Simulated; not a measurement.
## Electronic structure of BrH$_{2}$LiMgN$_{2}$ in real space

Input

```
crystal:
  periodic: [false, false, false]
  atoms:
    - symbol: Br
      position_ang: [2.848771, -3.028387, -2.794561]
    - symbol: Li
      position_ang: [-1.885681, -0.322239, -3.208917]
    - symbol: Mg
      position_ang: [0.760100, -1.957129, -2.429260]
    - symbol: N
      position_ang: [-1.230442, -1.813141, -2.328776]
    - symbol: N
      position_ang: [-0.470744, -0.436627, -2.020854]
    - symbol: H
      position_ang: [-1.715536, -2.122633, -1.482074]
    - symbol: H
      position_ang: [-0.639225, -0.173687, -1.045911]
basis:
  gaussian:
    orbitals: def2-TZVPD
hamiltonian:
  xc: pbe0
output: {forces: true, orbitals: {seedname: orbitals}}
```

Run with:

```sh
dft run input.yaml --threads 1 --pin off --max-ram 2610MiB --events-out events.jsonl --progress --plain --runs-dir runs
```

Geometry: B3LYP/6-31G*.

The calculation used isolated molecule in a Gaussian basis; Kohn-Sham density functional theory, functional PBE0.

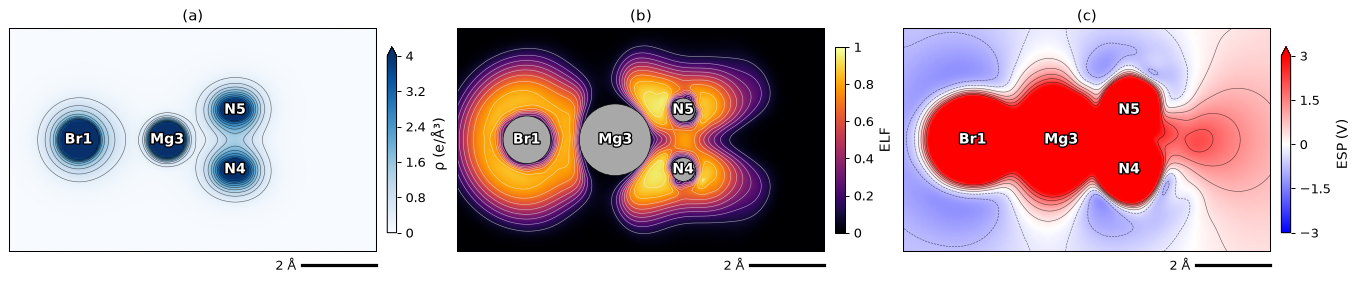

Figure 1. (a) total electron density; (b) ELF; (c) molecular electrostatic potential on the plane of atoms N4, Mg3 and N5. Grey discs cover the atomic cores in the ELF map.

What do the fields say about this system?

Answer.
- The section cuts through Br, Mg and N sites.
- N–N (1.60 Å): ρ is about 1.4 e/Å³ halfway; the ELF peaks at about 0.80 between the atoms: localised, covalent bonding.
- Mg–N (2.00 Å): the density is about 0.46 e/Å³ at the midpoint; the ELF peaks at about 0.90 in the valence shell of N, 0.7 Å from its nucleus, and is about 0.40 at the midpoint (a largely ionic contact).
- Mg–Br (2.38 Å): ρ at the midpoint is about 0.48 e/Å³; the ELF peaks at about 0.85 in the valence shell of Br, 1.1 Å from its nucleus, and falls to about 0.05 next to Mg: a largely ionic contact.
- In this plane, outside the dense part of the molecule, the potential is most negative (−1.3 V) near N4 and N5.

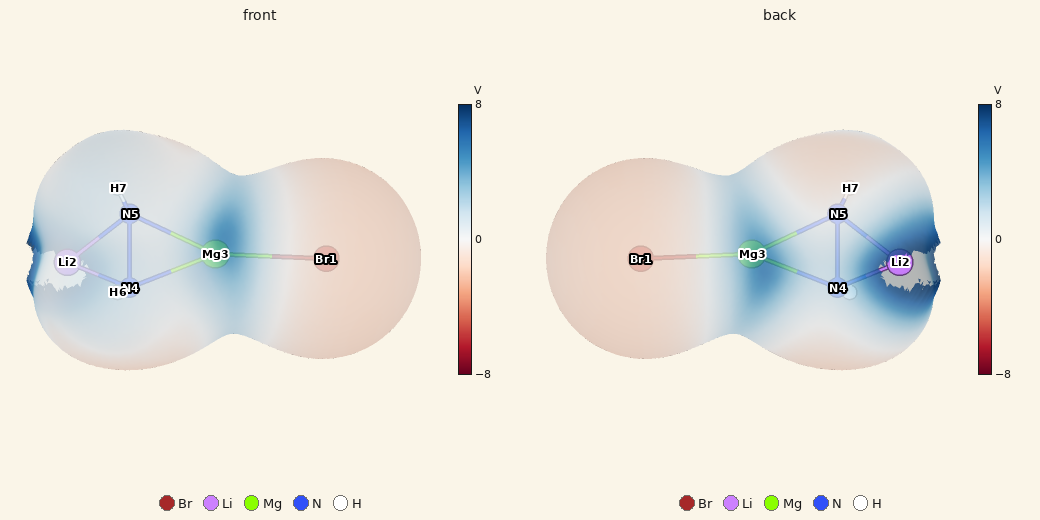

Figure 2. The molecular electrostatic potential painted on the density surface at 0.002 e/bohr³, seen from the front and from behind; red is negative and blue positive.

Which sites attract a positive test charge, and which a negative one?

Answer. A positive charge is drawn to the negative regions and a negative charge to the positive ones. The most negative region (about −1.3 V) lies over Br1, the most positive (about +7.5 V) over Li2.

How polar is the molecule by this calculation?

Answer. Its dipole moment is 7.17 D.

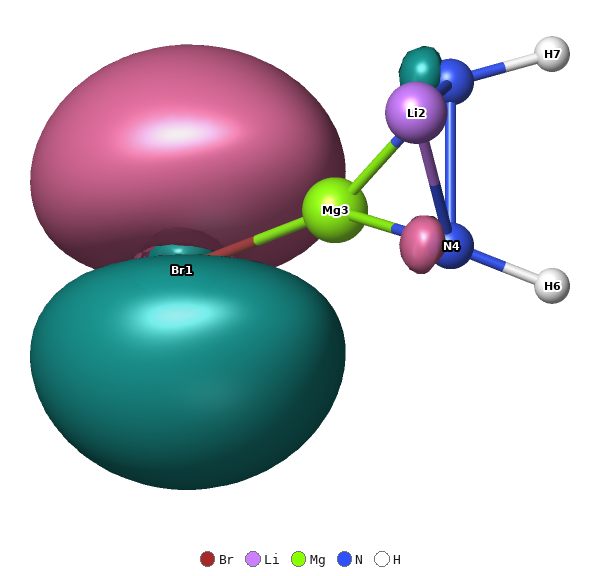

Figure 3. The HOMO−1 at ±0.08 Å⁻³ᐟ² (teal and pink are the two phases), seen at an oblique angle.

Describe this orbital and give its energy.

Answer. It lies mainly on Br1 (about 90 %); largely a lone pair of Br1. Its energy is −7.40 eV.

The run behind this (7 atoms in its input) took 16 s on one thread of Arm Neoverse V1. The host was shared with other jobs. The program was a development build.
